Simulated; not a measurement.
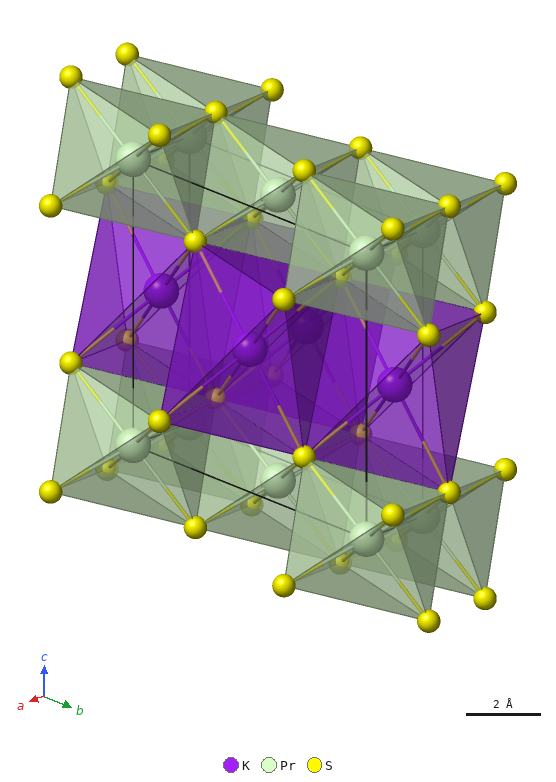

**Figure 1.** The structure (polyhedral view of the reduced cell, seen slightly off an axis; polyhedra are completed across the faces of the cell). An atom can appear more than once, as a periodic image.

# Single-point calculation, with input and output: KPrS$_{2}$ (part 1 of 3)

The run: single-point calculation of KPrS$_{2}$ (R-3m, 8 atoms in the cell). Method and program: DFT PBE+U, scalar-relativistic, plane waves, PAW, Ueff = 5 eV on Pr atom 2 f; Ueff = 5 eV on Pr atom 6 f.

The structure was built on a prototype by a generator; it need not be a known phase. The run did not end well. It belongs to a series of runs on one base structure; here: random orbitals: pairs, high filling.

### The input
```yaml
crystal:
  lattice:
    - [2.06712095, 1.19345283, 7.50443784]
    - [-2.06712095, -1.19345284, 15.00887568]
    - [0.0, -4.77381134, 15.00887568]
  atoms:
    - { symbol: K, position: [0.5, 0.5, 0.0] }
    - { symbol: Pr, position: [0.0, 0.0, 0.0], spin: 2.0 }
    - { symbol: S, position: [0.2667, 0.2667, 0.0] }
    - { symbol: S, position: [0.7333, 0.7333, 0.0] }
    - { symbol: K, position: [0.5, 0.5, 0.5] }
    - { symbol: Pr, position: [0.0, 0.0, 0.5], spin: -2.0 }
    - { symbol: S, position: [0.2667, 0.2667, 0.5] }
    - { symbol: S, position: [0.7333, 0.7333, 0.5] }
basis:
  ecutwfc: 420
  ecutrho_ratio: 4
kpoints:
  mp_grid: { grid: [5, 5, 5] }
hamiltonian:
  xc: pbe
  hubbard:
    sites:
      - { site: 1, l: f, u_eff: 5.0, starting_ns: [{ spin: up, occupation_matrix: s1up }, { spin: down, occupation_matrix: s1down }] }
      - { site: 5, l: f, u_eff: 5.0, starting_ns: [{ spin: up, occupation_matrix: s5up }, { spin: down, occupation_matrix: s5down }] }
    occupation_matrices:
      s1up:
        matrix:
          - [0.97, 0.0, 0.0, 0.0, 0.0, 0.0, 0.0]
          - [0.0, 0.02, 0.0, 0.0, 0.0, 0.0, 0.0]
          - [0.0, 0.0, 0.97, 0.0, 0.0, 0.0, 0.0]
          - [0.0, 0.0, 0.0, 0.02, 0.0, 0.0, 0.0]
          - [0.0, 0.0, 0.0, 0.0, 0.02, 0.0, 0.0]
          - [0.0, 0.0, 0.0, 0.0, 0.0, 0.02, 0.0]
          - [0.0, 0.0, 0.0, 0.0, 0.0, 0.0, 0.02]
      s1down:
        matrix:
          - [0.02, 0.0, 0.0, 0.0, 0.0, 0.0, 0.0]
          - [0.0, 0.02, 0.0, 0.0, 0.0, 0.0, 0.0]
          - [0.0, 0.0, 0.02, 0.0, 0.0, 0.0, 0.0]
          - [0.0, 0.0, 0.0, 0.02, 0.0, 0.0, 0.0]
          - [0.0, 0.0, 0.0, 0.0, 0.02, 0.0, 0.0]
          - [0.0, 0.0, 0.0, 0.0, 0.0, 0.02, 0.0]
          - [0.0, 0.0, 0.0, 0.0, 0.0, 0.0, 0.02]
      s5up:
        matrix:
          - [0.02, 0.0, 0.0, 0.0, 0.0, 0.0, 0.0]
          - [0.0, 0.02, 0.0, 0.0, 0.0, 0.0, 0.0]
          - [0.0, 0.0, 0.02, 0.0, 0.0, 0.0, 0.0]
          - [0.0, 0.0, 0.0, 0.02, 0.0, 0.0, 0.0]
          - [0.0, 0.0, 0.0, 0.0, 0.02, 0.0, 0.0]
          - [0.0, 0.0, 0.0, 0.0, 0.0, 0.02, 0.0]
          - [0.0, 0.0, 0.0, 0.0, 0.0, 0.0, 0.02]
      s5down:
        matrix:
          - [0.02, 0.0, 0.0, 0.0, 0.0, 0.0, 0.0]
          - [0.0, 0.97, 0.0, 0.0, 0.0, 0.0, 0.0]
          - [0.0, 0.0, 0.02, 0.0, 0.0, 0.0, 0.0]
          - [0.0, 0.0, 0.0, 0.97, 0.0, 0.0, 0.0]
          - [0.0, 0.0, 0.0, 0.0, 0.02, 0.0, 0.0]
          - [0.0, 0.0, 0.0, 0.0, 0.0, 0.02, 0.0]
          - [0.0, 0.0, 0.0, 0.0, 0.0, 0.0, 0.02]
    ns_hold: { iters: 5 }
scf:
  occupations: { method: gaussian, width: 0.05 }
  lower_state_search: "off"
  max_iter: 150
output:
  forces: true
  stress: true
  eigenvalues: true
  populations: true
  hubbard: { sites: [{ site: 1, l: f }, { site: 5, l: f }] }
magnetization:
  spin_polarized: true
```

Command:
```bash
dft run input.yaml --threads 8 --pin off --max-ram 12288MiB --backend cpu --events-out ev --progress --plain --runs-dir out
```

### The program's output
```
Warning: crystal.symmetry: narrowed to the stabiliser of the occupation matrices — unitary ops 4 → 2, anti-unitary 4 → 0; lowered by the specified shells (site 1, l: f), (site 5, l: f); largest admitted image defect 4.4e-16, smallest excluded 7.1e-1 — at a splitting's scale: the group the occupation matrices' own texture admits
basis.fft_grid_basis auto: the FFT boxes are laid along the combinations [[1, 0, 0], [0, 1, -1], [-2, 1, 0]] of the cell's own vectors, 7.875, 4.134 and 7.161 Å long. The dense box has 54×30×48 points. Along the cell's own vectors, as sized, it would have 54×108×108, 8.10 times as many. basis.fft_grid_basis: typed keeps the cell's own vectors: state it where this run's energies or levels are differenced outside the engine with another run's, or held beside a run that keeps those vectors.
K: projections on atomic orbitals take those of the free atom [Ne] 3s2 3p6 4s1, of charge +0.00 (hamiltonian.pseudopotentials.projection_atoms); the dataset's partial waves leave at most 2.3e-7 of an orbital's norm unspanned inside its sphere
Pr: projections on atomic orbitals take those of the free atom [Kr 4d10] 4f3 5s2 5p6 5d0 6s2, of charge +0.00 (hamiltonian.pseudopotentials.projection_atoms); the dataset's partial waves leave at most 1.4e-3 of an orbital's norm unspanned inside its sphere
S: projections on atomic orbitals take those of the free atom [Ne] 3s2 3p4, of charge +0.00 (hamiltonian.pseudopotentials.projection_atoms); the dataset's partial waves leave at most 1.6e-7 of an orbital's norm unspanned inside its sphere
band count auto-derived: 51, from the close of a first SCF at 44 (N_el = 68.0; filled up to band 34; 44 by the electrons, moments and atoms)
Engine: dft, aarch64-unknown-linux-gnu
Pseudopotentials: kind: paw
Pseudopotential: K, paw, valence charge 9, recommended cutoff 420 eV (normal), K.paw
Pseudopotential: Pr, paw, valence charge 13, recommended cutoff 420 eV (normal), Pr.paw
Pseudopotential: S, paw, valence charge 6, recommended cutoff 420 eV (normal), S.paw
Functional definition: PBE
  parameter kappa = 0.804
  parameter beta = 0.06672455060314922
  exchange = pbe_x(kappa = kappa, mu = beta*pi^2/3)
  correlation = pbe_c(beta = beta)
Crystal: 8 atoms, lattice volume = 222.162 Å³
Basis set: ecut = 420 eV, 4325 PW (Γ), FFT grids on a1, a2−a3, −2a1+a2, exchange–correlation on 108×60×96 points (8 copies of the dense FFT grid, shifted against one another)
Bands: 44, of which v1, the nominal top of the filled ones, is band 34 counted from 1 (33 counted from 0)
Symmetry: 2 space group operations
k-points: 63 of 125
Non-local potential: K, projectors of the file, l = 0: 3, l = 1: 2, l = 2: 2
Non-local potential: Pr, projectors of the file, l = 0: 3, l = 1: 2, l = 2: 2, l = 3: 3
Non-local potential: S, projectors of the file, l = 0: 2, l = 1: 2, l = 2: 2
PAW form: soft (Blöchl's): semilocal exchange-correlation on the pseudo side does not see the compensation charge
PAW one-centre angular grid: K, 110 points (default); XC on 64 Gauss nodes
PAW one-centre angular grid: Pr, 590 points (default); XC on 64 Gauss nodes
PAW one-centre angular grid: S, 110 points (default); XC on 64 Gauss nodes
Initial density: superposition of atomic densities (chi_scale 0.1, normalization cell, long waves kept (reshape's long-wave potential 0.09 eV rms))
Starting moments: Σ|m| = 4 μB on 2 of 8 sites
Initial wavefunctions: pseudopotential atomic-orbital guess
Functional: x = pbe(κ = 0.804, μ = 0.2195149727645171), c = pbe(β = 0.06672455060314922)
```

The run behind this (8 atoms in its input) was stopped at its time limit after 2.5 min of wall time on 8 threads of Arm Neoverse V1, with a peak memory of 3.2 GiB. The host was shared with other jobs. The program was a development build.
